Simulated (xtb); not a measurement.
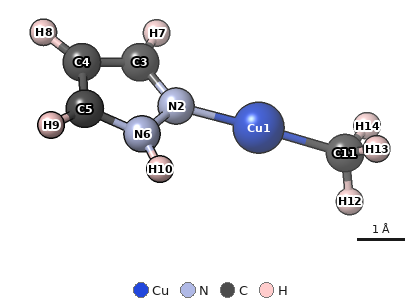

Fig. 1: The input geometry (ball-and-stick view, seen at a tilt; atoms are numbered from 1 in the order of the input). Sticks mark near contacts. Bond lengths as drawn: Cu–N 1.88 Å, C–C 1.38 to 1.40 Å, C–Cu 1.97 Å, C–H 1.07 to 1.10 Å, C–N 1.33 to 1.35 Å, H–N 1.01 Å and N–N 1.34 Å.

# Energy and gradient calculation of C₄H₇CuN₂

- system: C₄H₇CuN₂ (Cu(pzH)Me), SMILES [CH3][Cu]<-[n]1ccc[nH]1
- method: GFN2-xTB, ALPB solvent thf (xtb 6.7.1)

The geometry was optimised with GFN2-xTB.

**The input (geom.xyz)**
```
14
Cu(pzH)Me
Cu     0.04499     0.09012    -1.44441
N      0.03216     0.06036     0.43869
C      0.52071     0.94859     1.29749
C      0.29357     0.52459     2.60888
C     -0.36394    -0.67758     2.49231
N     -0.50212    -0.92192     1.17601
H      1.00709     1.84083     0.95644
H      0.57354     1.03107     3.50826
H     -0.73113    -1.35414     3.23630
H     -0.93799    -1.71656     0.73276
C      0.01951     0.04956    -3.41862
H     -0.98674     0.02608    -3.84984
H      0.52874    -0.81764    -3.85190
H      0.50159     0.91663    -3.88237
```

**File xtb.inp**
```
$gbsa
   gbsagrid=tight
$end
```

Command:
```bash
xtb geom.xyz -I xtb.inp --grad --alpb thf > geom.out
```

**Output**
```
* xtb version 6.7.1
   ID    Z sym.   atoms
    1   29 Cu     1
    2    7 N      2, 6
    3    6 C      3-5, 11
    4    1 H      7-10, 12-14

           -------------------------------------------------
          |                Calculation Setup                |
           -------------------------------------------------

          program call               : xtb geom.xyz -I xtb.inp --grad --alpb thf
          coordinate file            : geom.xyz
          omp threads                :                     1

           -------------------------------------------------
          |                 G F N 2 - x T B                 |
           -------------------------------------------------

      * Hamiltonian:
        H0-scaling (s, p, d)           1.850000    2.230000    2.230000
        zeta-weighting                 0.500000
      * Dispersion:
        s8                             2.700000
        a1                             0.520000
        a2                             5.000000
        s9                             5.000000
      * Repulsion:
        kExp                           1.500000    1.000000
        rExp                           1.000000
      * Coulomb:
        alpha                          2.000000
        third order                    shell-resolved
        anisotropic                    true
        a3                             3.000000
        a5                             4.000000
        cn-shift                       1.200000
        cn-exp                         4.000000
        max-rad                        5.000000

      * Solvation model:               ALPB
        Solvent                        thf
        Parameter file                 internal GFN2-xTB/ALPB
        Dielectric constant                7.6000E+00
        Reference state                gsolv [1 M gas/solution]
        Free energy shift                  5.3248E-03 Eh       3.3414E+00 kcal/mol
        Temperature                        2.9815E+02 K
        Density                            8.8300E-01 kg/L
        Solvent mass                       7.2106E+01 g/mol
        Interaction kernel             P16
        Born radius scaling (c1)           1.7311E+00
        Born radii integrator          GBOBC
        Born offset                        0.0000E+00 a0       0.0000E+00 AA
        H-bond correction              true
        Ion screening                  false
        Surface tension                    1.0000E-05 Eh       1.5569E+01 dyn/cm
        Grid points                               974 per atom

          ...................................................
          :                      SETUP                      :
          :.................................................:
          :  # basis functions                  41          :
          :  # atomic orbitals                  40          :
          :  # shells                           22          :
          :  # electrons                        44          :
          :  max. iterations                   250          :
          :  Hamiltonian                  GFN2-xTB          :
          :  restarted?                      false          :
          :  GBSA solvation                   true          :
          :  PC potential                    false          :
          :  electronic temp.          300.0000000     K    :
          :  accuracy                    1.0000000          :
          :  -> integral cutoff          0.2500000E+02      :
          :  -> integral neglect         0.1000000E-07      :
          :  -> SCF convergence          0.1000000E-05 Eh   :
          :  -> wf. convergence          0.1000000E-03 e    :
          :  Broyden damping             0.4000000          :
          :  net charge                          0          :
          :  unpaired electrons                  0          :
          ...................................................

 iter      E             dE          RMSdq      gap      omega  full diag
   1    -22.0620906 -0.220621E+02  0.505E+00    5.16       0.0  T
   2    -22.1146260 -0.525353E-01  0.348E+00    3.20       1.0  T
   3    -22.1181444 -0.351847E-02  0.165E+00    2.06       1.0  T
   4    -22.1215614 -0.341699E-02  0.578E-01    1.51       1.0  T
   5    -22.1223798 -0.818328E-03  0.429E-01    1.65       1.0  T
   6    -22.1224903 -0.110513E-03  0.308E-01    1.66       1.0  T
   7    -22.1225161 -0.258812E-04  0.120E-01    1.67       1.0  T
   8    -22.1225759 -0.597288E-04  0.254E-02    1.67       1.1  T
   9    -22.1225764 -0.536086E-06  0.137E-02    1.67       2.0  T
  10    -22.1225768 -0.342133E-06  0.387E-03    1.66       6.9  T
  11    -22.1225768 -0.737797E-07  0.139E-03    1.66      19.3  T
  12    -22.1225768 -0.189200E-08  0.380E-04    1.67      70.2  T
  13    -22.1225768  0.467999E-10  0.217E-04    1.67     123.2  T

   *** convergence criteria satisfied after 13 iterations ***

         #    Occupation            Energy/Eh            Energy/eV
      -------------------------------------------------------------
         1        2.0000           -0.7263161             -19.7641
       ...           ...                  ...                  ...
        16        2.0000           -0.4131866             -11.2434
        17        2.0000           -0.3601497              -9.8002
        18        2.0000           -0.3263167              -8.8795
        19        2.0000           -0.3260038              -8.8710
        20        2.0000           -0.3101165              -8.4387
        21        2.0000           -0.3100376              -8.4366
        22        2.0000           -0.3075455              -8.3687 (HOMO)
        23                         -0.2463503              -6.7035 (LUMO)
        24                         -0.1826411              -4.9699
        25                         -0.0464807              -1.2648
        26                         -0.0129532              -0.3525
        27                          0.0143544               0.3906
       ...                                ...                  ...
        40                          0.6618169              18.0090
      -------------------------------------------------------------
                  HL-Gap            0.0611952 Eh            1.6652 eV
             Fermi-level           -0.2769479 Eh           -7.5361 eV

 SCC (total)                   0 d,  0 h,  0 min,  0.026 sec
 SCC setup                      ...        0 min,  0.001 sec (  4.956%)
 Dispersion                     ...        0 min,  0.000 sec (  0.536%)
 classical contributions        ...        0 min,  0.000 sec (  0.122%)
 integral evaluation            ...        0 min,  0.003 sec ( 11.433%)
 iterations                     ...        0 min,  0.012 sec ( 46.628%)
 molecular gradient             ...        0 min,  0.009 sec ( 35.430%)
 printout                       ...        0 min,  0.000 sec (  0.822%)

         :::::::::::::::::::::::::::::::::::::::::::::::::::::
         ::                     SUMMARY                     ::
         :::::::::::::::::::::::::::::::::::::::::::::::::::::
         :: total energy             -21.856683487243 Eh    ::
         :: total w/o Gsasa/hb       -21.843981700600 Eh    ::
         :: gradient norm              0.007876001258 Eh/a0 ::
         :: HOMO-LUMO gap              1.665206466229 eV    ::
         ::.................................................::
         :: SCC energy               -22.122592746247 Eh    ::
         :: -> isotropic ES            0.025737289029 Eh    ::
         :: -> anisotropic ES          0.005157081359 Eh    ::
         :: -> anisotropic XC          0.000225116941 Eh    ::
         :: -> dispersion             -0.008778658292 Eh    ::
         :: -> Gsolv                  -0.022308222261 Eh    ::
         ::    -> Gelec               -0.009606435618 Eh    ::
         ::    -> Gsasa               -0.015285542754 Eh    ::
         ::    -> Ghb                 -0.002741059334 Eh    ::
         ::    -> Gshift               0.005324815444 Eh    ::
         :: repulsion energy           0.265909259004 Eh    ::
         :: add. restraining           0.000000000000 Eh    ::
         :: total charge               0.000000000000 e     ::
         :::::::::::::::::::::::::::::::::::::::::::::::::::::

           -------------------------------------------------
          |                Property Printout                |
           -------------------------------------------------

    * Orbital Energies and Occupations

         #    Occupation            Energy/Eh            Energy/eV
      -------------------------------------------------------------
         1        2.0000           -0.7263161             -19.7641
       ...           ...                  ...                  ...
        10        2.0000           -0.4964183             -13.5082
        11        2.0000           -0.4847948             -13.1919
        12        2.0000           -0.4662588             -12.6875
        13        2.0000           -0.4422156             -12.0333
        14        2.0000           -0.4300951             -11.7035
        15        2.0000           -0.4132757             -11.2458
        16        2.0000           -0.4131866             -11.2434
        17        2.0000           -0.3601497              -9.8002
        18        2.0000           -0.3263167              -8.8795
        19        2.0000           -0.3260038              -8.8710
        20        2.0000           -0.3101165              -8.4387
        21        2.0000           -0.3100376              -8.4366
        22        2.0000           -0.3075455              -8.3687 (HOMO)
        23                         -0.2463503              -6.7035 (LUMO)
        24                         -0.1826411              -4.9699
        25                         -0.0464807              -1.2648
        26                         -0.0129532              -0.3525
        27                          0.0143544               0.3906
        28                          0.0549712               1.4958
        29                          0.1165068               3.1703
        30                          0.1534540               4.1757
        31                          0.1851858               5.0392
        32                          0.2212963               6.0218
        33                          0.2451554               6.6710
       ...                                ...                  ...
        40                          0.6618169              18.0090
      -------------------------------------------------------------
                  HL-Gap            0.0611952 Eh            1.6652 eV
             Fermi-level           -0.2769479 Eh           -7.5361 eV

     #   Z          covCN         q      C6AA      α(0)
     1  29 Cu       1.654    -0.082   150.794    27.962
     2   7 N        2.805    -0.033    21.886     6.948
     3   6 C        3.098     0.016    27.526     8.598
     4   6 C        3.028    -0.062    29.516     8.912
     5   6 C        3.018    -0.001    28.033     8.685
     6   7 N        2.980     0.004    21.188     6.837
     7   1 H        0.926     0.068     2.106     2.269
     8   1 H        0.927     0.064     2.152     2.294
     9   1 H        0.926     0.085     1.923     2.169
    10   1 H        0.860     0.231     0.963     1.537
    11   6 C        3.619    -0.185    24.662     7.162
    12   1 H        0.924    -0.035     3.735     3.022
    13   1 H        0.924    -0.035     3.735     3.022
    14   1 H        0.924    -0.036     3.770     3.036

 Mol. C6AA /au·bohr⁶  :       2816.420987
 Mol. C8AA /au·bohr⁸  :      91300.312886
 Mol. α(0) /au        :         92.453539

Wiberg/Mayer (AO) data.
largest (>0.10) Wiberg bond orders for each atom

 ---------------------------------------------------------------------------
     #   Z sym  total        # sym  WBO       # sym  WBO       # sym  WBO
 ---------------------------------------------------------------------------
     1  29 Cu   1.740 --    11 C    0.899     2 N    0.676
     2   7 N    3.512 --     3 C    1.428     6 N    1.180     1 Cu   0.676
                             5 C    0.140
     3   6 C    3.970 --     2 N    1.428     4 C    1.396     7 H    0.963
                             6 N    0.105
     4   6 C    3.982 --     5 C    1.497     3 C    1.396     8 H    0.972
     5   6 C    3.955 --     4 C    1.497     6 N    1.307     9 H    0.963
                             2 N    0.140
     6   7 N    3.623 --     5 C    1.307     2 N    1.180    10 H    0.916
                             3 C    0.105
     7   1 H    0.995 --     3 C    0.963
     8   1 H    0.996 --     4 C    0.972
     9   1 H    0.993 --     5 C    0.963
    10   1 H    0.947 --     6 N    0.916
    11   6 C    3.880 --    12 H    0.985    13 H    0.985    14 H    0.984
                             1 Cu   0.899
    12   1 H    0.998 --    11 C    0.985
    13   1 H    0.998 --    11 C    0.985
    14   1 H    0.999 --    11 C    0.984
 ---------------------------------------------------------------------------

Topologies differ in total number of bonds
Writing topology from bond orders to xtbtopo.mol

molecular dipole:
                 x           y           z       tot (Debye)
 q only:       -0.369      -0.688       3.284
   full:       -0.371      -0.693       3.459       9.016
molecular quadrupole (traceless):
                xx          xy          yy          xz          yz          zz
 q only:        3.438       3.314       7.696      -0.951      -1.693     -11.134
  q+dip:        1.883       5.007       8.315      -1.248      -2.250     -10.198
   full:        3.736       4.151       9.071      -1.288      -2.302     -12.807

           -------------------------------------------------
          | TOTAL ENERGY              -21.856683487243 Eh   |
          | GRADIENT NORM               0.007876001258 Eh/α |
          | HOMO-LUMO GAP               1.665206466229 eV   |
           -------------------------------------------------

------------------------------------------------------------------------
------------------------------------------------------------------------
 total:
 *  cpu-time:     0 d,  0 h,  0 min,  0.044 sec
 * ratio c/w:     0.921 speedup
 SCF:
 *  cpu-time:     0 d,  0 h,  0 min,  0.024 sec
 * ratio c/w:     0.887 speedup
```

**Standard error**
```
normal termination of xtb
```

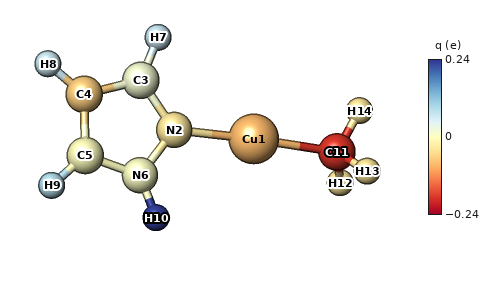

Fig. 2: Mulliken charges, as the colour of each atom (ball-and-stick view, seen at a tilt; atoms are numbered from 1 in the order of the input). By element: Cu −0.08, N −0.03 to 0.00, C −0.18 to +0.02 and H −0.04 to +0.23 e.

**Results in brief**

```csv
quantity,value
outcome,converged
electrons treated,44
total energy,−21.856683 hartree
dispersion energy,−0.008779 hartree
solvation energy,−0.022308 hartree
basis functions,41
largest force,0.222 eV/Å
HOMO,−8.37 eV
LUMO,−6.70 eV
dipole moment,9.02 D
hardware,"1 thread of Intel Xeon @ 2.50GHz (Skylake/Cascade Lake), 189 GiB of memory available, shared host"
peak memory,0.071 GiB
```

Settings chosen away from the usual ones: method = gfn2-xtb; task = gradient; x = {"surface_grid": "tight"}; geo = {"prev": "A"}; sm = ALPB; solvent = thf.
